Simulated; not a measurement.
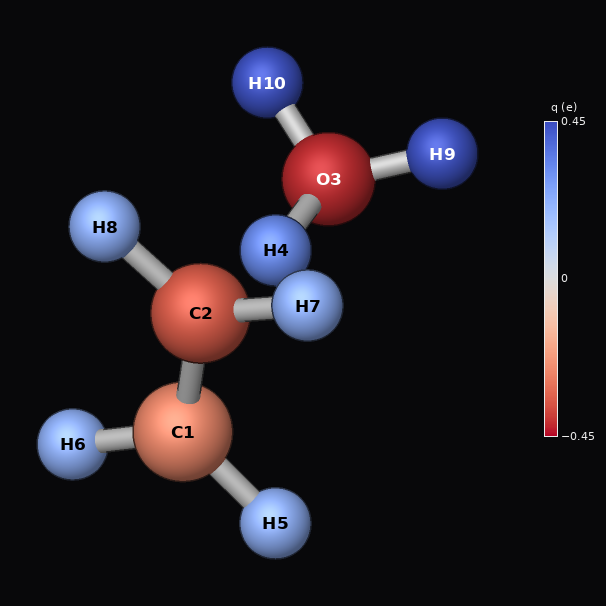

Atoms are coloured by their Mulliken charges. State: charge +1, singlet. The computed structure is the end point of a PBE0-D4/def2-TZVP optimisation. No frequency run is at hand to confirm it as a minimum. Method: RKS PBE0-D4/def2-TZVP.

Q: Which atom carries the highest charge (most positive or least negative)?

A: H9, H10 (0.43 e).

Q: And the lowest?

A: O3 (−0.41 e).

Give the Mulliken charges atom by atom.

```
atom  value (e)
  C1      −0.25
  C2      −0.34
  O3      −0.41
  H4       0.31
  H5       0.21
  H6       0.21
  H7       0.21
  H8       0.21
  H9       0.43
 H10       0.43
```

Mulliken values depend strongly on the basis set and can even reverse the polarity of a bond.

Cost: the PBE0-D4/def2-TZVP run behind this (10 atoms in its input) took 15 s on 2 threads of Arm Neoverse V2. The host was shared, so the time is rough. The program was a development build.
